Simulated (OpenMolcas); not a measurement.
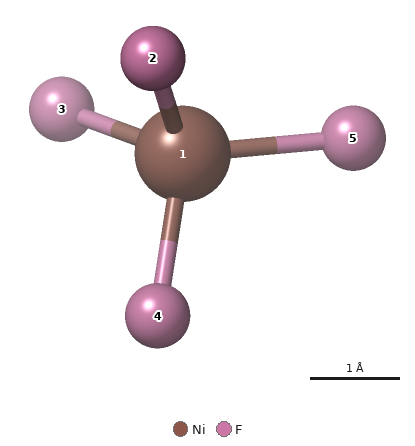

*The input geometry (ball-and-stick view, seen at a tilt; atoms are numbered from 1 in the order of the input). Sticks mark near contacts.*

## NiF$_{4}$ (charge −2): single-point calculation (part 1 of 2)

NiF$_{4}$, charge −2, multiplicity 3, computed with NEVPT2/ANO-R1, sfX2C (OpenMolcas 26.06).

The geometry comes from this level: GFN2-xTB.

### The input
```
* F4Ni NEVPT2
&GATEWAY
Coord
5
bohr
Ni     0.03235211    -0.05533118    -0.04737543
F      0.09393829    -0.14949623     3.51252843
F      3.57165796     0.31273078    -1.09604115
F     -1.64954193     2.83719701    -1.26184572
F     -2.04842532    -2.94511927    -1.10724723
Basis
ANO-R1
Group
NoSym
RICD
&SEWARD
&RASSCF
FileOrb
$CurrDir/step2.RasOrb
Spin
3
Nactel
8 0 0
Inactive
29
Ras2
5
OrbListing
NoCore
OrbAppear
Compact
&CASPT2
SC-NEVPT2
```

Run on 1 thread of Intel Xeon @ 2.50GHz (Skylake/Cascade Lake), 176 GiB of memory available, shared host.

Command:
```bash
export MOLCAS_MEM=1860
pymolcas step10.input > step10.log
```

### Output
```
--- Start Module: gateway ---

                                              &GATEWAY

                       available to each process: 1.9 GB of memory, 1 thread

++    Symmetry information:
      ---------------------

                    Character Table for C1

                             E
                    a        1  x, y, xy, Rz, z, xz, Ry, yz, Rx, I
--

++    Basis set information:
      ----------------------

      Basis set label: NI.ANO-R...5S4P2D1F.

      Electronic valence basis set:
      ------------------
      Associated Effective Charge  28.000000 au
      Associated Actual Charge     28.000000 au
      Nuclear Model: Finite nucleus - Gaussian distribution
        Gaussian exponent, Xi/bohr**(-2):  2.89964E+08

      Shell  nPrim  nBasis  Cartesian Spherical Contaminant
         s      20       5        X
         p      12       4        X
         d       9       2                 X
         f       5       1                 X

      Basis set label: F.ANO-R...3S2P1D.

      Electronic valence basis set:
      ------------------
      Associated Effective Charge   9.000000 au
      Associated Actual Charge      9.000000 au
      Nuclear Model: Finite nucleus - Gaussian distribution
        Gaussian exponent, Xi/bohr**(-2):  5.35469E+08

      Shell  nPrim  nBasis  Cartesian Spherical Contaminant
         s      13       3        X
         p       8       2        X
         d       4       1                 X
--

++    Molecular structure info:
      -------------------------

                    ************************************************
                    **** Cartesian Coordinates / bohr, angstrom ****
                    ************************************************

     Center  Label                x              y              z                     x              y              z
        1      NI1              0.032352      -0.055331      -0.047375              0.017120      -0.029280      -0.025070
        2      F2               0.093938      -0.149496       3.512528              0.049710      -0.079110       1.858750
        3      F3               3.571658       0.312731      -1.096041              1.890040       0.165490      -0.580000
        4      F4              -1.649542       2.837197      -1.261846             -0.872900       1.501380      -0.667740
        5      F5              -2.048425      -2.945119      -1.107247             -1.083980      -1.558490      -0.585930

                    ***************************************
                    *    InterNuclear Distances / bohr    *
                    ***************************************

               1 NI1           2 F2            3 F3            4 F4            5 F5
    1 NI1      0.000000
    2 F2       3.561682        0.000000
    3 F3       3.709697        5.791986        0.000000
    4 F4       3.559554        5.895312        5.801840        0.000000
    5 F5       3.715352        5.809265        6.496079        5.798120        0.000000

                    *******************************************
                    *    InterNuclear Distances / angstrom    *
                    *******************************************

               1 NI1           2 F2            3 F3            4 F4            5 F5
    1 NI1      0.000000
    2 F2       1.884761        0.000000
    3 F3       1.963087        3.064987        0.000000
    4 F4       1.883635        3.119665        3.070202        0.000000
    5 F5       1.966079        3.074131        3.437577        3.068233        0.000000
--

            Nuclear Potential Energy            359.37324693 au

--- Stop Module: gateway /rc=_RC_ALL_IS_WELL_ ---
--- Module gateway spent 3 seconds ---

--- Start Module: seward ---

                                              &SEWARD

                       available to each process: 1.9 GB of memory, 1 thread

               SEWARD will generate:
                  Multipole Moment integrals up to order  2
                  Kinetic Energy integrals
                  Nuclear Attraction integrals (finite nuclei - Gaussian type)
                  One-Electron Hamiltonian integrals
                  Velocity integrals
                  Relativistic X2C integrals
                  Orbital angular momentum around (  0.0094  -0.0161  -0.0138 )
                  Velocity quadrupole around (  0.0094  -0.0161  -0.0138 )
                  Atomic mean-field integrals
                  RI decomposed two-electron repulsion integrals stored Cholesky style
                   - acCD auxiliary basis
                   - CD Threshold:   1.00E-04

                   Integrals are discarded if absolute value <: 1.00E-14
                   Integral cutoff threshold is set to       <: 1.00E-16

            Nuclear Potential Energy            359.37324693 au

      Basis set specifications :
      Symmetry species         a
      Basis functions           90

--- Stop Module: seward /rc=_RC_ALL_IS_WELL_ ---
--- Module seward spent 5 seconds ---

--- Start Module: rasscf ---

                                              &RASSCF

                       available to each process: 1.9 GB of memory, 1 thread

      Header of the ONEINT file:
      --------------------------

      OrdInt status: non-squared

      Cartesian coordinates in angstrom:
      -----------------------------------------------------
      No.  Label        X            Y            Z
      -----------------------------------------------------
       1   NI1        0.01712000  -0.02928000  -0.02507000
       2   F2         0.04971000  -0.07911000   1.85875000
       3   F3         1.89004000   0.16549000  -0.58000000
       4   F4        -0.87290000   1.50138000  -0.66774000
       5   F5        -1.08398000  -1.55849000  -0.58593000
      -----------------------------------------------------
      Nuclear repulsion energy =  359.37324693

++    Wave function specifications:
      -----------------------------

      Number of closed shell electrons          58
      Number of electrons in active shells       8
      Max number of holes in RAS1 space          0
      Max nr of electrons in RAS3 space          0
      Number of inactive orbitals               29
      Number of active orbitals                  5
      Number of secondary orbitals              56
      Spin quantum number                      1.0
      State symmetry                             1
--

++    Orbital specifications:
      -----------------------

      Symmetry species                           1
                                                 a
      Frozen orbitals                            0
      Inactive orbitals                         29
      Active orbitals                            5
      RAS1 orbitals                              0
      RAS2 orbitals                              5
      RAS3 orbitals                              0
      Secondary orbitals                        56
      Deleted orbitals                           0
      Number of basis functions                 90
--

++    CI expansion specifications:
      ----------------------------

      Number of CSFs                            10
      Number of determinants                    10
      Number of root(s) required                 1
      Root chosen for geometry opt.              1
      CI root used                               1

      highest root included in the CI            1
      max. size of the explicit Hamiltonian     10
--

++    Optimization specifications:
      ----------------------------

      RASSCF algorithm: LK RI/DF
      Maximum number of macro iterations       200
      Maximum number of SX iterations          100
      Threshold for RASSCF energy            1.000E-08
      Threshold for max MO rotation          1.000E-01
      Threshold for max BLB element          1.000E-04
      Level shift parameter                  5.000E-01
      Make Quasi-Newton update
--

      The MO-coefficients are taken from the file:
      step2.RasOrb
      Title: RASSCF average (pseudo-natural) orbitals

      Total molecular charge   -2.00

      ************************************************************************************************************************
      *                                            Wave function control section                                             *
      ************************************************************************************************************************

                                         RASSCF iterations: Energy and convergence statistics
                                         ----------------------------------------------------

          iter iter root      energy       change     param      element    value   shift minimum  type update hh:mm:ss
 Nr of preliminary CI iterations:   1
      Total energies have been shifted. Add                -1000.00 au
        1   1   19    1  -917.37287264    0.00E+00  -5.25E-03   13  89 1  8.84E-02*  0.20   0.00    SX    NO    0:00:00
        2   1   21    1  -917.37555725   -2.68E-03* -1.73E-03   13  89 1  1.15E-02*  0.21   0.00    SX    NO    0:00:00
        3   1   20    1  -917.37568001   -1.23E-04*  8.18E-04   11  90 1 -3.42E-03*  0.21   0.00    SX    NO    0:00:00
        4   1   16    1  -917.37569555   -1.55E-05*  6.37E-04   11  90 1 -6.60E-04*  0.21   0.00    SX    NO    0:00:00
        5   1   13    1  -917.37569789   -2.34E-06*  8.54E-04   30  56 1  2.89E-04*  0.21   1.13    QN   YES    0:00:00
        6   1   13    1  -917.37569864   -7.48E-07* -5.14E-04   13  89 1 -2.44E-04*  0.21   0.95    QN   YES    0:00:00
        7   1   12    1  -917.37569876   -1.22E-07* -7.61E-04   12  82 1  7.86E-05   0.21   1.31    QN   YES    0:00:00
        8   1   10    1  -917.37569885   -9.52E-08* -6.19E-04   13  89 1  8.59E-05   0.21   1.81    LS   YES    0:00:00
        9   1   12    1  -917.37569888   -2.77E-08*  4.16E-04   13  89 1  1.74E-04*  0.21   1.12    QN   YES    0:00:00
       10   1   11    1  -917.37569891   -2.99E-08*  4.64E-04   13  89 1  6.01E-05   0.21   2.12    LS   YES    0:00:00
       11   1   12    1  -917.37569892   -9.83E-09  -7.50E-05   13  89 1 -6.52E-05   0.21   0.95    QN   YES    0:00:00
      Convergence after 11 iterations
       12   1   12    1  -917.37569893   -7.93E-09  -7.50E-05   13  89 1 -3.37E-05   0.21   0.95    QN   YES    0:00:00

      ************************************************************************************************************************
                                                      Wave function printout:
                       occupation of active orbitals, and spin coupling of open shells (u,d: Spin up or down)
      ************************************************************************************************************************

      Note: transformation to natural orbitals
      has been made, which may change the order of the CSFs.

      printout of CI-coefficients larger than  0.05 for root  1
      energy=   -1917.375699
      conf/sym  11111     Coeff  Weight
             1  222uu   0.99188 0.98383
             9  u2u22  -0.12715 0.01617

      Natural orbitals and occupation numbers for root  1
      sym 1:   1.983832   2.000000   1.983832   1.016168   1.016168

      ************************************************************************************************************************
      *                                                    Final results                                                     *
      ************************************************************************************************************************

++    Final optimization conditions:
      ------------------------------

      Average CI energy                           -1917.37569893
      RASSCF energy for state  1                  -1917.37569893
      Super-CI energy                                -0.00000001
      RASSCF energy change                           -0.00000001
      Max change in MO coefficients               6.749E-05
      Max non-diagonal density matrix element    -7.502E-05
      Maximum BLB matrix element                 -3.373E-05
      (orbital pair  13,  89 in symmetry   1)
      Norm of electronic gradient            6.928E-05
--

      Final state energy(ies):
      ------------------------

::    RASSCF root number  1 Total energy:  -1917.37569893

++    Molecular orbitals:
      -------------------

      Pseudonatural active orbitals and approximate occupation numbers

      MOLECULAR ORBITALS FOR SYMMETRY SPECIES 1: a

      INDEX  ENERGY  OCCUPATION COEFFICIENTS ...
          1 -308.3089    2.0000
                 1 NI1    1s     ( 1.0000)
          2  -38.1346    2.0000
                 2 NI1    2s     ( 0.9999)
          3  -32.5997    2.0000
                 6 NI1    2px    ( 0.3171)  10 NI1    2py    (-0.4939)  14 NI1    2pz    ( 0.8096)
          4  -32.5951    2.0000
                 6 NI1    2px    ( 0.8612)  10 NI1    2py    ( 0.5075)
          5  -32.5933    2.0000
                 6 NI1    2px    (-0.3972)  10 NI1    2py    ( 0.7060)  14 NI1    2pz    ( 0.5863)
          6  -25.7643    2.0000
                63 F4     1s     ( 1.0000)
          7  -25.7641    2.0000
                35 F2     1s     ( 1.0000)
          8  -25.7612    2.0000
                49 F3     1s     ( 1.0000)
          9  -25.7609    2.0000
                77 F5     1s     ( 1.0000)
         10   -4.5269    2.0000
                 3 NI1    3s     ( 1.0005)
         11   -2.8370    2.0000
                 7 NI1    3px    ( 0.3104)  11 NI1    3py    (-0.4979)  15 NI1    3pz    ( 0.8088)
         12   -2.8325    2.0000
                 7 NI1    3px    ( 0.8919)  11 NI1    3py    ( 0.4459)
         13   -2.8323    2.0000
                 7 NI1    3px    ( 0.3272)  11 NI1    3py    (-0.7430)  15 NI1    3pz    (-0.5830)
         14   -1.0303    2.0000
                36 F2     2s     ( 0.6171)  50 F3     2s     ( 0.2240)  64 F4     2s     ( 0.6603)  78 F5     2s     ( 0.2131)

         15   -1.0263    2.0000
                36 F2     2s     (-0.7101)  64 F4     2s     ( 0.6734)
         16   -1.0205    2.0000
                36 F2     2s     (-0.2239)  50 F3     2s     ( 0.8829)  64 F4     2s     (-0.2124)  78 F5     2s     ( 0.3022)

         17   -1.0200    2.0000
                50 F3     2s     (-0.3569)  78 F5     2s     ( 0.9061)
         18   -0.1701    2.0000
                 4 NI1    4s     (-0.3939)  36 F2     2s     ( 0.1130)  42 F2     2pz    ( 0.4999)  52 F3     2px    ( 0.3445)
                56 F3     2pz    (-0.1138)  64 F4     2s     ( 0.1137)  66 F4     2px    (-0.2425)  68 F4     2py    ( 0.4189)
                70 F4     2pz    (-0.1479)  80 F5     2px    (-0.1836)  82 F5     2py    (-0.2855)  84 F5     2pz    (-0.1110)
```

The OpenMolcas run behind this (5 atoms in its input) took 16 s of wall time on one thread of Intel Xeon Platinum 8259CL (Skylake/Cascade Lake). The machine was shared with other jobs, which can slow a run.
